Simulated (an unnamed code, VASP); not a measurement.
# Cross-check of SnS2 (1T-SnS2 monolayer) between VASP and the unnamed code, part 2 of 2

Aim: how closely do two programs agree when they are given the same cell, functional and k mesh?

VASP 6.6.1 and the unnamed code.

So far: The structure; the unnamed code: band structure, PBE with D3(BJ), spin-orbit coupling; VASP: band structure, PBE with D3(BJ), spin-orbit coupling.

**3. VASP: band structure, PBE with D3(BJ), spin-orbit coupling (continued)**

Level of this step: PBE with D3(BJ), spin-orbit coupling; plane waves and PAW (Sn, S) (VASP).

Numbers of over 12 decimals in the logs are rounded to 6 here.

OUTCAR, selected parts (step 3):

```text
ion  position               nearest neighbor table
   1  0.000  0.000  0.500-   2 2.58   3 2.58   3 2.58   2 2.58   3 2.58   2 2.58
   2  0.333  0.667  0.433-   1 2.58   1 2.58   1 2.58
   3  0.667  0.333  0.567-   1 2.58   1 2.58   1 2.58

  LATTYP: Found a hexagonal cell.
 ALAT       =     3.6605172478
 C/A-ratio  =     6.0100795900

 Subroutine GETGRP returns: Found 12 space group operations
 (whereof 12 operations were pure point group operations)

The static configuration has the point symmetry D_3d.

 Found     12 irreducible k-points:

   k-points           NKPTS =     12   k-points in BZ     NKDIM =     12   number of bands    NBANDS=     28

   dimension x,y,z NGX =    18 NGY =   18 NGZ =  108
   dimension x,y,z NGXF=    36 NGYF=   36 NGZF=  216

   ENCUT  =  350.0 eV  25.72 Ry    5.07 a.u.   5.58  5.58 33.56*2*pi/ulx,y,z

   NELECT =      16.0000    total number of electrons

 k-points in reciprocal lattice and weights: Automatic mesh
   0.00000000  0.00000000  0.00000000       0.012
   0.11111111  0.00000000  0.00000000       0.074
   0.22222222  0.00000000  0.00000000       0.074
   0.33333333  0.00000000  0.00000000       0.074
   0.44444444  0.00000000  0.00000000       0.074
   0.11111111  0.11111111  0.00000000       0.074
   0.22222222  0.11111111  0.00000000       0.148
   0.33333333  0.11111111  0.00000000       0.148
   0.44444444  0.11111111  0.00000000       0.074
   0.22222222  0.22222222  0.00000000       0.074
   0.33333333  0.22222222  0.00000000       0.148
   0.33333333  0.33333333  0.00000000       0.025

 dipolmoment           0.000000      0.000000     -0.000000 electrons x Angstroem

 average (electrostatic) potential at core
       1 -52.6864       2 -94.3017       3 -94.3017

 E-fermi :  -3.8769

 k-point     1 :       0.0000    0.0000    0.0000
  band No.  band energies     occupation
    ...
     12      -4.4289      1.00000
     13      -4.1481      1.00000
     14      -4.1481      1.00000
     15      -4.0987      1.00000
     16      -4.0987      1.00000
     17      -1.5617      0.00000
     18      -1.5617      0.00000
     19      -0.1883      0.00000
     20      -0.1883      0.00000
     21       1.2777      0.00000
    ...

 k-point     2 :       0.1111    0.0000    0.0000
  band No.  band energies     occupation
    ...
     12      -4.8094      1.00000
     13      -4.6223      1.00000
     14      -4.6223      1.00000
     15      -4.0356      1.00000
     16      -4.0356      1.00000
     17      -1.1378      0.00000
     18      -1.1378      0.00000
     19       0.3988      0.00000
     20       0.3988      0.00000
     21       1.2777      0.00000
    ...

 k-point     3 :       0.2222    0.0000    0.0000
  band No.  band energies     occupation
    ...
     12      -5.4179      1.00000
     13      -4.7048      1.00000
     14      -4.7048      1.00000
     15      -4.0752      1.00000
     16      -4.0752      1.00000
     17      -1.2624      0.00000
     18      -1.2624      0.00000
     19       0.8275      0.00000
     20       0.8275      0.00000
     21       2.0231      0.00000
    ...

 Edisp (eV)   -0.69788

  Total      -0.02560    -0.02560    -0.02069    -0.00000     0.00000     0.00000
  in kB      -0.16063    -0.16063    -0.12985    -0.00000     0.00000     0.00000
  external pressure =       -0.15 kB  Pullay stress =        0.00 kB

  energy-cutoff  :      350.00
  volume of cell :      255.29
      direct lattice vectors                 reciprocal lattice vectors
     3.660517248  0.000000000  0.000000000     0.273185436  0.157723685  0.000000000
    -1.830258624  3.170100928  0.000000000     0.000000000  0.315447370  0.000000000
     0.000000000  0.000000000 22.000000000     0.000000000  0.000000000  0.045454545

 POSITION                                       TOTAL-FORCE (eV/Angst)
 -----------------------------------------------------------------------------------
      0.00000      0.00000     11.00000        -0.000000      0.000000      0.000000
     -0.00000      2.11340      9.51546        -0.000000      0.000000      0.004202
      1.83026      1.05670     12.48454         0.000000     -0.000000     -0.004202
 -----------------------------------------------------------------------------------
    total drift:                                0.000000      0.000000     -0.000000

  FREE ENERGIE OF THE ION-ELECTRON SYSTEM (eV)
  ---------------------------------------------------
  free  energy   TOTEN  =       -13.9663140466 eV

  energy  without entropy=      -13.9663140466  energy(sigma->0) =      -13.96631405

 vacuum level on the upper side and lower side of the slab         2.654         2.654

 Spin-Orbit-Coupling matrix elements
 Ion:    1  E_soc:     -0.0498828
 Ion:    2  E_soc:     -0.0022120
 Ion:    3  E_soc:     -0.0022120

[... 3 further parts left out ...]
```

The data set Sn keeps the semicore shell frozen, which is cheaper and a little less accurate.

**4. Differences**

Known differences besides the PAW data sets themselves: spin-orbit coupling enters by fully relativistic files in the unnamed code and inside the spheres in VASP; the data sets hold 26 valence electrons in the unnamed code (fully relativistic PAW (standard-fr) files) and 16 in VASP; the cutoff is 420 eV in the unnamed code and 350 eV in VASP (PREC = Normal). Total energies have different zeros and are not compared.

The two programs side by side:

```csv
quantity,unnamed code,VASP,difference
gap over the path points (eV),1.575,1.579,-0.004
```

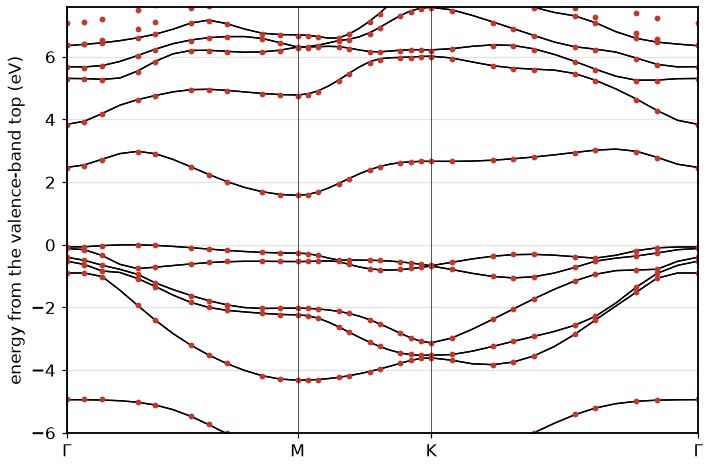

Bands from VASP (lines) and levels from the unnamed code (dots). Dots without a line are higher empty bands that the VASP plot leaves out.

Levels at points of the path, from each program's valence-band top (eV; 8 filled, then empty):

```csv
k (reciprocal lattice),unnamed code,VASP
0.000 0.000 0.000,-0.53 -0.53 -0.40 -0.40 -0.11 -0.11 -0.07 -0.07 2.45 2.45 3.83 3.83 5.28 5.28,-0.52 -0.52 -0.40 -0.40 -0.12 -0.12 -0.07 -0.07 2.47 2.47 3.84 3.84 5.31 5.31
0.038 0.000 0.000,-0.63 -0.63 -0.50 -0.50 -0.15 -0.15 -0.06 -0.06 2.53 2.53 3.93 3.93 5.28 5.28,-0.63 -0.63 -0.49 -0.49 -0.15 -0.15 -0.06 -0.06 2.55 2.55 3.94 3.94 5.30 5.30
0.077 0.000 0.000,-0.83 -0.83 -0.65 -0.65 -0.34 -0.34 -0.03 -0.03 2.71 2.71 4.17 4.17 5.26 5.26,-0.83 -0.83 -0.65 -0.65 -0.34 -0.34 -0.03 -0.03 2.73 2.73 4.19 4.19 5.28 5.28
0.154 0.000 0.000,-1.08 -1.08 -0.94 -0.94 -0.76 -0.76 0.00 0.00 2.97 2.97 4.61 4.61 5.53 5.53,-1.07 -1.07 -0.94 -0.94 -0.76 -0.76 0.00 0.00 2.98 2.98 4.63 4.63 5.55 5.55
0.192 0.000 0.000,-1.33 -1.33 -1.22 -1.22 -0.71 -0.71 -0.02 -0.02 2.90 2.90 4.74 4.74 5.84 5.84,-1.33 -1.33 -1.22 -1.22 -0.71 -0.71 -0.02 -0.02 2.91 2.91 4.77 4.77 5.86 5.86
0.269 0.000 0.000,-1.83 -1.83 -1.62 -1.62 -0.60 -0.60 -0.09 -0.09 2.48 2.48 4.93 4.93 6.18 6.18,-1.84 -1.84 -1.62 -1.62 -0.61 -0.61 -0.09 -0.09 2.49 2.49 4.95 4.95 6.20 6.20
0.308 0.000 0.000,-1.99 -1.99 -1.78 -1.78 -0.56 -0.56 -0.14 -0.14 2.24 2.24 4.94 4.94 6.19 6.19,-2.00 -2.00 -1.78 -1.78 -0.57 -0.57 -0.14 -0.14 2.25 2.25 4.96 4.96 6.21 6.21
0.346 0.000 0.000,-2.09 -2.09 -1.92 -1.92 -0.53 -0.53 -0.18 -0.18 2.02 2.02 4.91 4.91 6.16 6.16,-2.09 -2.09 -1.91 -1.91 -0.54 -0.54 -0.18 -0.18 2.02 2.02 4.93 4.93 6.17 6.17
0.423 0.000 0.000,-2.19 -2.19 -2.02 -2.02 -0.52 -0.52 -0.24 -0.24 1.69 1.69 4.81 4.81 6.14 6.14,-2.19 -2.19 -2.03 -2.03 -0.53 -0.53 -0.24 -0.24 1.69 1.69 4.83 4.83 6.16 6.16
0.462 0.000 0.000,-2.23 -2.23 -2.02 -2.02 -0.52 -0.52 -0.26 -0.26 1.60 1.60 4.77 4.77 6.19 6.19,-2.22 -2.22 -2.03 -2.03 -0.53 -0.53 -0.26 -0.26 1.61 1.61 4.79 4.79 6.21 6.21
```

At this near-relaxed geometry the largest component of a force difference is 10 meV/Å. Among the levels compared (up to four filled and three empty ones at each point), filled levels agree within 11 meV and empty ones within 27 meV.

**5. Results**

| Item | Value |
| --- | --- |
| difference in gap over the path points (band structure, PBE with D3(BJ), spin-orbit coupling) | -0.0040 eV |

The difference in gap over the path points is -0.0040 eV (band structure, PBE with D3(BJ), spin-orbit coupling), within the 0.08 eV picked in this series as the mark of a large difference. 2 further runs on this material are not shown. How closely two codes agree says nothing of how well the functional describes the real material.

Run times and hardware (SCF and bands, PBE+D3(BJ), spin-orbit, SnS2, 3 atoms, k-mesh 9×9×1), on shared hosts:

| program | cutoff | hardware | wall time |
| --- | --- | --- | --- |
| VASP | 350 eV | 4 MPI ranks of Intel Xeon 6975P-C (Granite Rapids) | not given |
| unnamed code | 420 eV | 4 threads of Arm Neoverse V1 | 24 s |

[Lines on the potential files, build, host, timing and source positions are cut from VASP's logs without a mark.]

[Logs are printed without paths, hosts, clocks, repeated set-up lines and the standing remarks that a program may print on its own settings, such as how far it seeks lower states.]

[Hosts, paths, dates, database ids (printed as entryN), source tags and the programs' standing remarks are cut or masked in the printed files.]
